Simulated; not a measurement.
# Abstraction of F: BF3 + C2H3Sn → BF2 + C2H3FSn

Species: BF3 (boron trifluoride) `FB(F)F`, singlet; C2H3Sn `C#[C][SnH2]`, doublet; BF2 `F[B]F`, doublet; C2H3FSn `C#[C][SnH2][F]`, singlet. A radical takes F: the energy is the difference in strength between the B–F bond broken and the Sn–F bond made.

Shapes, held fixed at every level: PBE0-D4/def2-TZVP. Programs: an electronic-structure code. The zero-point and thermal change to 298 K, harmonic and unscaled (PBE0-D4/def2-TZVP), is -2.9 kJ/mol.

```csv
level,kind,ΔH(298 K) (kJ/mol),less CCSD(T)/def2-TZVPP
MP2/def2-TZVPP,perturbation theory,+216.7,-9.5
HF/def2-TZVPP,Hartree–Fock,+218.0,-8.2
SPW92/def2-TZVPP,LDA,+238.0,+11.8
r2SCAN-D4/def2-TZVPP,meta-GGA,+215.8,-10.4
r2SCAN0-D4/def2-TZVPP,global hybrid,+224.7,-1.5
wB97M-V/def2-TZVPP,range-separated hybrid,+229.4,+3.2
wB97X-V/def2-TZVPP,range-separated hybrid,+213.1,-13.1
CCSD(T)/def2-TZVPP,coupled cluster or CI,+226.2,0.0
```

The highest level, CCSD(T)/def2-TZVPP, gives ΔH(298 K) = +226.2 kJ/mol; the levels span +213.1 to +238.0. The column of differences is taken from that level and isn't an error. No measured value is set beside it here. Open shells run unrestricted. For atoms past krypton def2 sets carry core potentials with scalar relativity. Outer-core shells of Sn are correlated in most correlated rows, in sets that cover them unevenly.

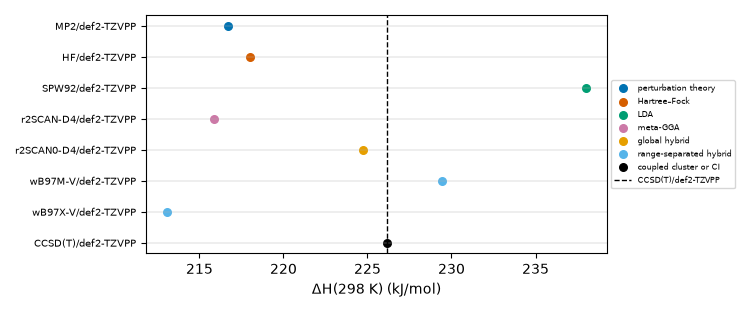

The values of the table, level by level.

Run times: 22 timed runs behind this (inputs of 3 to 7 atoms) took 0.91 s to 3.2 min of wall time each (median 7.3 s), on 2 to 4 threads of Intel Xeon 6975P-C (where recorded). Of these: r2SCAN0-D4/def2-TZVPP single point (3 runs), 2 to 8 s each on 2 threads; CCSD(T)/def2-TZVPP single point (3 runs), 5.5 s to 2.9 min each on 2 threads. Each time covers all that its run computed. Some hosts were shared, so the times are rough. The program was a development build.
